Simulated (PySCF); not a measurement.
**C4H7NS: a tour of settings**

Aim: see how C4H7NS (`C[C@@H](S)CC#N`) answers to the choice of functional, basis, grid and SCF options.

The runs use PySCF 2.14.0, with density-fitted response routines of our own; the level of theory stands in each step. All values are computed, except where a source is named. Atoms count from 0, in the outputs and in this text.

## Step 1: Starting geometry

13 atoms, charge 0, multiplicity 1; geometry from: GFN2-xTB.

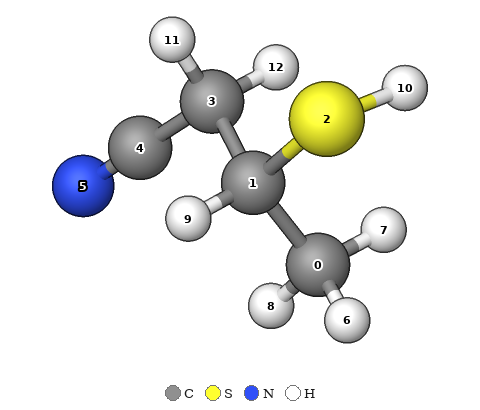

As it starts; carbon grey, sulfur yellow, nitrogen blue, hydrogen white, atoms numbered.

## Step 2: TDDFT and polarisability: PBE0/3-21G in methanol

Job settings and geometry (Å):

```
{"job": {"kind": "uv", "xc": "PBE0", "basis": "3-21G", "solvent": "methanol", "nstates": 25, "ntriplets": 2, "tda": true}, "charge": 0, "multiplicity": 1}
C     -0.913935    -1.027788    -0.154778
C     -0.291502     0.130000    -0.914603
S     -1.516708     1.467767    -1.197722
C      0.940236     0.697711    -0.198545
C      1.999947    -0.278565    -0.166198
N      2.827805    -1.066226    -0.152562
H     -1.794579    -1.393759    -0.676979
H     -1.210442    -0.716871     0.846328
H     -0.196067    -1.841676    -0.066742
H     -0.015540    -0.183350    -1.925058
H     -1.822859     1.649287     0.086716
H      1.303111     1.588270    -0.719901
H      0.686145     0.975686     0.829356
```

Level: TDA PBE0/3-21G, vertical, IEF-PCM methanol (non-equilibrium linear response), core orbitals frozen in the response.

Run with:

```
> OMP_NUM_THREADS=1 python probes_run.py task.json out
```

This one command runs all jobs of the session in turn.

The program printed:

```text
coarse grid: 11376 points
cycle   1  E = -605.9973019593  dE =  3.319e-01  |g| = 4.010e-01  |ddm| = 3.652e+00
cycle   2  E = -605.9209690184  dE =  7.633e-02  |g| = 7.330e-01  |ddm| = 1.106e+00
cycle   3  E = -606.0371066248  dE = -1.161e-01  |g| = 8.659e-02  |ddm| = 7.014e-01
cycle   4  E = -606.0388302325  dE = -1.724e-03  |g| = 2.544e-02  |ddm| = 1.001e-01
cycle   5  E = -606.0389708328  dE = -1.406e-04  |g| = 5.036e-03  |ddm| = 2.792e-02
cycle   6  E = -606.0389771836  dE = -6.351e-06  |g| = 1.090e-03  |ddm| = 7.294e-03
final grid: 105176 points
cycle   7  E = -606.0528908930  dE = -2.223e-05  |g| = 5.923e-03  |ddm| = 2.085e-02
cycle   8  E = -606.0528889052  dE =  1.988e-06  |g| = 6.627e-03  |ddm| = 1.594e-02
cycle   9  E = -606.0529000904  dE = -1.119e-05  |g| = 1.454e-03  |ddm| = 8.954e-03
cycle  10  E = -606.0529005285  dE = -4.380e-07  |g| = 2.648e-04  |ddm| = 1.435e-03
cycle  11  E = -606.0529005434  dE = -1.497e-08  |g| = 6.954e-05  |ddm| = 3.053e-04
cycle  12  E = -606.0529005446  dE = -1.143e-09  |g| = 1.919e-05  |ddm| = 8.818e-05
cycle  13  E = -606.0529005447  dE = -8.890e-11  |g| = 2.929e-06  |ddm| = 2.207e-05
converged SCF energy = -606.0529005447

Static polarisability (au): isotropic 68.683, principal 52.634 59.395 94.018

Singlet excitations
state   eV       nm        f      main configurations
  1   6.2837    197.3   0.00270   H->L 0.90, H->L+2 0.09
  2   7.5861    163.4   0.00302   H->L+1 0.76, H->L+2 0.18
  3   7.7453    160.1   0.01304   H->L+2 0.70, H->L+1 0.21
  4   8.1765    151.6   0.00425   H-2->L 0.56, H-1->L 0.10, H-2->L+2 0.09
  5   8.3639    148.2   0.01451   H->L+3 0.95
  6   8.5809    144.5   0.09757   H-1->L 0.34, H-2->L+1 0.23, H-3->L 0.16
  7   8.8119    140.7   0.00579   H-3->L+1 0.38, H-1->L+1 0.24, H-2->L+1 0.13
  8   8.9843    138.0   0.18608   H-1->L 0.43, H-3->L 0.35, H-2->L+1 0.09
  9   9.3794    132.2   0.00649   H-4->L 0.71, H-3->L 0.15
 10   9.5717    129.5   0.02253   H->L+4 0.93
 11   9.6152    128.9   0.02505   H-1->L+1 0.54, H-3->L+1 0.23
 12   9.6946    127.9   0.04162   H-5->L 0.74
 13   9.7625    127.0   0.03938   H-6->L 0.35, H-2->L+2 0.15, H-3->L+1 0.09
 14   9.9103    125.1   0.04004   H-1->L+2 0.67
 15  10.2264    121.2   0.03415   H-2->L+2 0.39, H-3->L+2 0.19
 16  10.2507    121.0   0.00851   H-5->L+1 0.45, H-4->L+1 0.28, H-1->L+1 0.09
 17  10.3531    119.8   0.00774   H-6->L 0.34, H->L+5 0.25, H-3->L+2 0.19
 18  10.3862    119.4   0.01090   H->L+5 0.58, H-5->L+1 0.11, H-4->L+1 0.08
 19  10.4337    118.8   0.03424   H-4->L+1 0.31, H-5->L+1 0.24, H->L+5 0.14
 20  10.5262    117.8   0.10845   H-1->L+3 0.54, H-7->L 0.12, H-3->L+2 0.10
 21  10.7794    115.0   0.03439   H-6->L+1 0.31, H-4->L+2 0.25, H-2->L+1 0.09
 22  10.8673    114.1   0.01512   H-2->L+3 0.30, H-4->L+2 0.18, H-7->L 0.17
 23  10.8892    113.9   0.01697   H-6->L+1 0.38, H-4->L+2 0.19, H-7->L 0.13
 24  10.9478    113.3   0.00229   H->L+6 0.47, H-2->L+3 0.25, H-7->L 0.10
 25  10.9714    113.0   0.00722   H-3->L+3 0.42, H->L+6 0.33

Triplet excitations (Tamm-Dancoff, eV): 5.7234 6.7442
```

Run time: 7.9 s. Hardware: 1 thread of Arm Neoverse V1, shared host.

The orbitals next to the gap, with their largest atomic shares:

```csv
orbital,eV,atoms
HOMO−3,-9.65,"N5 30 %, C4 20 %, C1 10 %"
HOMO−2,-9.47,"N5 42 %, C4 24 %, C3 12 %"
HOMO−1,-9.10,"S2 51 %, C1 13 %, N5 9 %"
HOMO,-7.09,S2 91 %
LUMO,0.68,"S2 24 %, N5 22 %, C1 22 %"
LUMO+1,1.49,"C4 42 %, N5 40 %, H12 7 %"
LUMO+2,1.98,"H10 29 %, S2 27 %, C4 17 %"
```

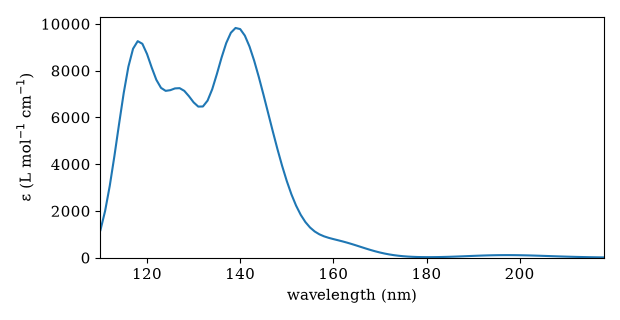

Absorption spectrum: each of the 25 states is a Gaussian band of 0.4 eV half-width at 1/e. Beyond the last state computed it falls off for lack of states.

Further results of this job:

```
           property  computed
  dipole moment (D)      3.23
polarisability (Å³)     10.18
 HOMO–LUMO gap (eV)      7.76
      −ε(HOMO) (eV)      7.09
```

## Step 3: J couplings: HCTH407/6-311+G(2d,p) in dimethylsulfoxide

Settings changed since step 2:

```diff
@@ -1,2 +1,2 @@
-{"job": {"kind": "uv", "xc": "PBE0", "basis": "3-21G", "solvent": "methanol", "nstates": 25, "ntriplets": 2, "tda": true}, "charge": 0, "multiplicity": 1}
+{"job": {"kind": "j", "xc": "HCTH407", "basis": "6-311+G(2d,p)", "solvent": "dimethylsulfoxide"}, "charge": 0, "multiplicity": 1}
 C     -0.913935    -1.027788    -0.154778
```

Level: HCTH407/6-311+G(2d,p) indirect spin-spin coupling, non-relativistic, IEF-PCM dimethylsulfoxide.

The program printed:

```text
coarse grid: 11376 points
cycle   1  E = -609.6197123755  dE =  4.482e-01  |g| = 5.391e-01  |ddm| = 3.937e+00
cycle   2  E = -609.4442882233  dE =  1.754e-01  |g| = 1.018e+00  |ddm| = 2.209e+00
cycle   3  E = -609.6704464570  dE = -2.262e-01  |g| = 3.110e-01  |ddm| = 1.257e+00
cycle   4  E = -609.6922355541  dE = -2.179e-02  |g| = 5.778e-02  |ddm| = 4.086e-01
cycle   5  E = -609.6928671226  dE = -6.316e-04  |g| = 2.542e-02  |ddm| = 9.216e-02
cycle   6  E = -609.6930240373  dE = -1.569e-04  |g| = 5.436e-03  |ddm| = 3.607e-02
cycle   7  E = -609.6930299899  dE = -5.953e-06  |g| = 1.863e-03  |ddm| = 7.052e-03
final grid: 105176 points
cycle   8  E = -609.6896756484  dE = -1.393e-04  |g| = 6.310e-03  |ddm| = 2.031e-01
cycle   9  E = -609.6896602521  dE =  1.540e-05  |g| = 1.019e-02  |ddm| = 1.744e-02
cycle  10  E = -609.6896809601  dE = -2.071e-05  |g| = 3.843e-03  |ddm| = 1.200e-02
cycle  11  E = -609.6896841025  dE = -3.142e-06  |g| = 6.181e-04  |ddm| = 2.992e-03
cycle  12  E = -609.6896841811  dE = -7.865e-08  |g| = 1.625e-04  |ddm| = 5.999e-04
cycle  13  E = -609.6896841874  dE = -6.263e-09  |g| = 4.312e-05  |ddm| = 3.240e-04
cycle  14  E = -609.6896841878  dE = -3.618e-10  |g| = 1.935e-05  |ddm| = 7.826e-05
converged SCF energy = -609.6896841878

Indirect spin-spin couplings (Hz)
  i      j    bonds     total        FC       PSO       DSO        SD
  0 C    1 C    1     27.789    28.401    -0.849     0.237         -
  0 C    2 S    2     -0.626    -0.167    -0.456    -0.003         -
  0 C    3 C    2      1.334     1.526    -0.216     0.024         -
  0 C    4 C    3      0.431     0.423    -0.035     0.043         -
  0 C    6 H    1    105.402   103.703     0.967     0.732         -
  0 C    7 H    1    104.429   102.676     0.987     0.766         -
  0 C    8 H    1    100.102    98.308     1.041     0.753         -
  0 C    9 H    2     -3.424    -3.366     0.038    -0.096         -
  0 C   10 H    3      2.292     2.264    -0.101     0.130         -
  0 C   11 H    3      6.080     6.182     0.327    -0.429         -
  0 C   12 H    3      3.084     3.075    -0.071     0.081         -
  1 C    2 S    1    -16.353   -16.987     0.593     0.041         -
  1 C    3 C    1     26.787    27.018    -0.503     0.272         -
  1 C    4 C    2     -2.712    -2.688    -0.103     0.079         -
  1 C    5 N    3     -0.484    -0.446    -0.000     0.021    -0.059
  1 C    6 H    2     -5.570    -5.518    -0.026    -0.026         -
  1 C    7 H    2     -7.040    -6.995    -0.027    -0.017         -
  1 C    8 H    2     -2.773    -2.811     0.045    -0.007         -
  1 C    9 H    1    120.857   119.664     0.032     1.161         -
  1 C   10 H    2     -3.372    -3.614     0.227     0.015         -
  1 C   11 H    2     -6.376    -6.410     0.007     0.027         -
  1 C   12 H    2     -6.744    -6.793     0.016     0.033         -
  2 S    3 C    2      0.279     0.619    -0.343     0.004         -
  2 S    4 C    3      1.511     1.476     0.047    -0.013         -
  2 S    6 H    3      0.527     0.634    -0.108     0.001         -
  2 S    7 H    3      1.193     1.141     0.066    -0.014         -
  2 S    8 H    3      3.272     3.395    -0.002    -0.121         -
  2 S    9 H    2      6.385     6.164     0.241    -0.020         -
  2 S   10 H    1     18.204    14.566     3.557     0.081         -
  2 S   11 H    3      0.480     0.594    -0.133     0.020         -
  2 S   12 H    3      0.615     0.600     0.025    -0.010         -
  3 C    4 C    1     50.939    52.501    -1.830     0.268         -
  3 C    5 N    2      3.286     3.002     0.346     0.066    -0.129
  3 C    6 H    3      8.432     8.519     0.312    -0.399         -
  3 C    7 H    3      3.182     3.179    -0.091     0.094         -
  3 C    8 H    3      1.063     1.066    -0.050     0.047         -
  3 C    9 H    2     -3.496    -3.475    -0.018    -0.002         -
  3 C   10 H    3      1.127     1.109    -0.107     0.125         -
  3 C   11 H    1    113.784   112.253     0.570     0.961         -
  3 C   12 H    1    115.118   113.578     0.563     0.977         -
  4 C    5 N    1     -9.778    -5.675     0.604    -0.011    -4.697
  4 C    6 H    4     -0.181    -0.161     0.203    -0.223         -
  4 C    7 H    4     -0.165    -0.190     0.011     0.013         -
  4 C    9 H    3      2.899     2.825    -0.157     0.232         -
  4 C   10 H    4     -0.516    -0.532     0.152    -0.136         -
  4 C   11 H    2    -10.948   -10.878    -0.086     0.015         -
  4 C   12 H    2    -10.408   -10.335    -0.095     0.022         -
  5 N   11 H    3     -0.859    -0.741    -0.351     0.200     0.033
  5 N   12 H    3     -0.825    -0.706    -0.350     0.199     0.033
  6 H    7 H    2    -13.623   -13.575     2.294    -2.342         -
  6 H    8 H    2    -14.047   -13.952     2.318    -2.413         -
  6 H    9 H    3      2.767     2.700     0.207    -0.141         -
  6 H   10 H    4     -0.206    -0.156     0.169    -0.218         -
  6 H   11 H    4      1.456     1.709     1.535    -1.788         -
  6 H   12 H    4     -0.390    -0.198     1.278    -1.470         -
  7 H    8 H    2    -13.384   -13.316     2.226    -2.294         -
  7 H    9 H    3      9.419     9.801     2.278    -2.660         -
  7 H   10 H    4      0.271    -0.259    -1.472     2.002         -
  7 H   11 H    4     -0.486    -0.296     1.252    -1.442         -
  8 H    9 H    3      3.145     3.092     0.205    -0.153         -
  8 H   10 H    4     -0.542    -0.375     1.091    -1.259         -
  8 H   11 H    4     -0.282    -0.065     1.416    -1.632         -
  8 H   12 H    4     -0.271    -0.239     0.315    -0.347         -
  9 H   10 H    3      9.136     9.965     2.121    -2.950         -
  9 H   11 H    3      2.371     2.298     0.182    -0.108         -
  9 H   12 H    3      9.090     9.446     2.249    -2.604         -
 10 H   11 H    4     -0.291    -0.155     0.254    -0.390         -
 10 H   12 H    4      0.296    -0.150    -1.284     1.730         -
 11 H   12 H    2    -16.697   -16.648     1.902    -1.952         -
```

Wall time 20 s (1 thread of Arm Neoverse V1, shared host); peak memory 0.76 GiB.

The basis is not made for couplings: without tight functions at the nuclei these values are rough.

A choice of the couplings up to four bonds, sorted by the number of bonds, with means over like pairs; isotopes 13C, 1H, 15N, 33S:

```
   pair  bonds  J (Hz)  Fermi contact (Hz)  dihedral (°)
  C1–H9      1   120.9               119.7             –
 C3–H12      1   115.1               113.6             –
 C3–H11      1   113.8               112.3             –
  C0–H6      1   103.3               101.6             –
  C3–C4      1    50.9                52.5             –
  C0–C1      1    27.8                28.4             –
  C1–C3      1    26.8                27.0             –
 S2–H10      1    18.2                14.6             –
  C1–S2      1   -16.4               -17.0             –
H11–H12      2   -16.7               -16.6             –
  H6–H7      2   -13.7               -13.6             –
 C4–H11      2   -10.9               -10.9             –
 C4–H12      2   -10.4               -10.3             –
 C1–H12      2    -6.7                -6.8             –
  S2–H9      2     6.4                 6.2             –
 C1–H11      2    -6.4                -6.4             –
  C1–H6      2    -5.1                -5.1             –
  C3–H9      2    -3.5                -3.5             –
 H9–H10      3     9.1                10.0           175
 H9–H12      3     9.1                 9.4          -178
 C0–H11      3     6.1                 6.2          -174
  H6–H9      3     5.1                 5.2             –
  C3–H6      3     4.2                 4.3             –
 C0–H12      3     3.1                 3.1           -55
  C4–H9      3     2.9                 2.8           -57
 H9–H11      3     2.4                 2.3            63
 C0–H10      3     2.3                 2.3            57
```

Means hide unlike values in this fixed geometry: C1–H6 from -7.0 to -2.8 Hz; H6–H9 from 2.8 to 9.4 Hz; C3–H6 from 1.1 to 8.4 Hz. They hold only if the pairs exchange fast.

The spin-dipole term was solved for some atoms only; pairs without it lack that part.

The response was solved for the nuclei of C, H, N alone, so couplings that need other nuclei can be missing.

Quadrupole couplings from the field gradients of the same density:

```csv
atom,isotope,eQq/h (MHz),η
S2,33S,42.3,0.66
N5,14N,-3.727,0.05
```

## Step 4: Spin-spin couplings: B97-2/aug-cc-pVDZ

Settings changed since step 3:

```diff
@@ -1,2 +1,2 @@
-{"job": {"kind": "j", "xc": "HCTH407", "basis": "6-311+G(2d,p)", "solvent": "dimethylsulfoxide"}, "charge": 0, "multiplicity": 1}
+{"job": {"kind": "j", "xc": "B97-2", "basis": "aug-cc-pVDZ"}, "charge": 0, "multiplicity": 1}
 C     -0.913935    -1.027788    -0.154778
```

With the program's defaults for keys left out, this is: B97-2/aug-cc-pVDZ indirect spin-spin coupling, non-relativistic, gas phase.

The program printed:

```text
coarse grid: 11376 points
cycle   1  E = -609.4804670779  dE =  6.376e-01  |g| = 4.633e-01  |ddm| = 1.044e+01
cycle   2  E = -609.3308242954  dE =  1.496e-01  |g| = 9.409e-01  |ddm| = 2.573e+00
cycle   3  E = -609.5327025575  dE = -2.019e-01  |g| = 1.434e-01  |ddm| = 1.706e+00
cycle   4  E = -609.5377321624  dE = -5.030e-03  |g| = 2.773e-02  |ddm| = 4.020e-01
cycle   5  E = -609.5379010923  dE = -1.689e-04  |g| = 8.824e-03  |ddm| = 7.251e-02
cycle   6  E = -609.5379220685  dE = -2.098e-05  |g| = 2.246e-03  |ddm| = 2.456e-02
cycle   7  E = -609.5379232554  dE = -1.187e-06  |g| = 5.944e-04  |ddm| = 7.643e-03
final grid: 105176 points
cycle   8  E = -609.5497968916  dE = -3.583e-05  |g| = 3.227e-03  |ddm| = 3.047e-01
cycle   9  E = -609.5497921034  dE =  4.788e-06  |g| = 5.603e-03  |ddm| = 2.515e-02
cycle  10  E = -609.5497991244  dE = -7.021e-06  |g| = 1.344e-03  |ddm| = 1.080e-02
cycle  11  E = -609.5497995227  dE = -3.983e-07  |g| = 1.815e-04  |ddm| = 2.604e-03
cycle  12  E = -609.5497995294  dE = -6.680e-09  |g| = 9.153e-05  |ddm| = 6.165e-04
cycle  13  E = -609.5497995315  dE = -2.192e-09  |g| = 1.991e-05  |ddm| = 2.590e-04
cycle  14  E = -609.5497995316  dE = -9.663e-11  |g| = 3.720e-06  |ddm| = 5.207e-05
converged SCF energy = -609.5497995316

Indirect spin-spin couplings (Hz)
  i      j    bonds     total        FC       PSO       DSO        SD
  0 C    1 C    1     76.357    76.805    -0.686     0.237         -
  0 C    2 S    2      0.310     0.744    -0.432    -0.002         -
  0 C    3 C    2     -2.256    -2.098    -0.182     0.024         -
  0 C    4 C    3      0.302     0.281    -0.023     0.044         -
  0 C    6 H    1    137.212   135.702     0.772     0.738         -
  0 C    7 H    1    139.480   137.840     0.856     0.783         -
  0 C    8 H    1    132.739   131.161     0.823     0.755         -
  0 C    9 H    2     -3.359    -3.325     0.057    -0.091         -
  0 C   10 H    3      1.770     1.698    -0.059     0.131         -
  0 C   11 H    3      4.680     4.839     0.268    -0.428         -
  0 C   12 H    3      2.084     2.038    -0.036     0.082         -
  1 C    2 S    1     -6.528    -7.272     0.702     0.042         -
  1 C    3 C    1     74.581    74.753    -0.444     0.272         -
  1 C    4 C    2     -4.135    -4.152    -0.062     0.079         -
  1 C    5 N    3     -1.385    -1.376     0.025     0.021    -0.055
  1 C    6 H    2     -3.638    -3.640     0.029    -0.027         -
  1 C    7 H    2     -4.706    -4.695     0.004    -0.015         -
  1 C    8 H    2     -2.798    -2.884     0.096    -0.011         -
  1 C    9 H    1    143.884   142.582     0.130     1.172         -
  1 C   10 H    2     -2.453    -2.694     0.221     0.020         -
  1 C   11 H    2     -5.341    -5.411     0.042     0.028         -
  1 C   12 H    2     -5.490    -5.572     0.046     0.036         -
  2 S    3 C    2      1.602     1.954    -0.356     0.004         -
  2 S    4 C    3      1.214     1.211     0.015    -0.012         -
  2 S    6 H    3      0.411     0.585    -0.176     0.002         -
  2 S    7 H    3      0.846     0.893    -0.035    -0.013         -
  2 S    8 H    3      2.781     2.972    -0.071    -0.120         -
  2 S    9 H    2      5.525     5.327     0.217    -0.019         -
  2 S   10 H    1     16.024    12.561     3.369     0.095         -
  2 S   11 H    3      0.511     0.679    -0.188     0.020         -
  2 S   12 H    3      0.414     0.496    -0.073    -0.009         -
  3 C    4 C    1    115.851   117.111    -1.533     0.273         -
  3 C    5 N    2      3.061     2.705     0.387     0.065    -0.097
  3 C    6 H    3      6.411     6.545     0.265    -0.399         -
  3 C    7 H    3      2.359     2.321    -0.055     0.093         -
  3 C    8 H    3      0.798     0.786    -0.037     0.049         -
  3 C    9 H    2     -2.950    -2.966     0.015     0.001         -
  3 C   10 H    3      0.983     0.921    -0.061     0.123         -
  3 C   11 H    1    132.523   131.002     0.549     0.972         -
  3 C   12 H    1    136.762   135.184     0.579     0.998         -
  4 C    5 N    1    -16.401   -12.353     0.693    -0.014    -4.727
  4 C    9 H    3      1.954     1.804    -0.082     0.233         -
  4 C   10 H    4     -0.362    -0.353     0.127    -0.136         -
  4 C   11 H    2     -9.144    -9.083    -0.083     0.022         -
  4 C   12 H    2     -8.616    -8.544    -0.101     0.030         -
  5 N   11 H    3     -2.310    -2.280    -0.259     0.198     0.030
  5 N   12 H    3     -2.213    -2.186    -0.257     0.197     0.033
  6 H    7 H    2    -11.596   -11.294     2.021    -2.324         -
  6 H    8 H    2    -11.984   -11.599     2.031    -2.415         -
  6 H    9 H    3      2.398     2.231     0.307    -0.140         -
  6 H   11 H    4      1.362     1.871     1.277    -1.787         -
  6 H   12 H    4     -0.397    -0.027     1.098    -1.469         -
  7 H    8 H    2    -11.546   -11.208     1.943    -2.281         -
  7 H    9 H    3      8.956     9.736     1.870    -2.650         -
  7 H   10 H    4      0.898    -0.074    -1.018     1.990         -
  7 H   11 H    4     -0.479    -0.113     1.076    -1.442         -
  7 H   12 H    4      0.462    -0.108    -1.049     1.619         -
  8 H    9 H    3      2.820     2.689     0.284    -0.152         -
  8 H   10 H    4     -0.436    -0.128     0.952    -1.260         -
  8 H   11 H    4     -0.514    -0.083     1.199    -1.630         -
  8 H   12 H    4     -0.175    -0.153     0.324    -0.346         -
  9 H   10 H    3      7.918     9.425     1.434    -2.940         -
  9 H   11 H    3      2.186     2.010     0.282    -0.106         -
  9 H   12 H    3      8.273     9.019     1.848    -2.594         -
 10 H   11 H    4     -0.288    -0.128     0.230    -0.390         -
 10 H   12 H    4      0.808    -0.028    -0.883     1.719         -
 11 H   12 H    2    -13.402   -13.193     1.716    -1.925         -
```

Run time: 32 s. Hardware: 1 thread of Arm Neoverse V1, shared host; peak memory 0.84 GiB.

The basis is not made for couplings: without tight functions at the nuclei these values are rough.

In short: J(C1,H9) 143.9 Hz, J(C3,H12) 136.8 Hz, J(C0,H6) 136.5 Hz (means over like pairs).

(Continued in part 2 of 2.)
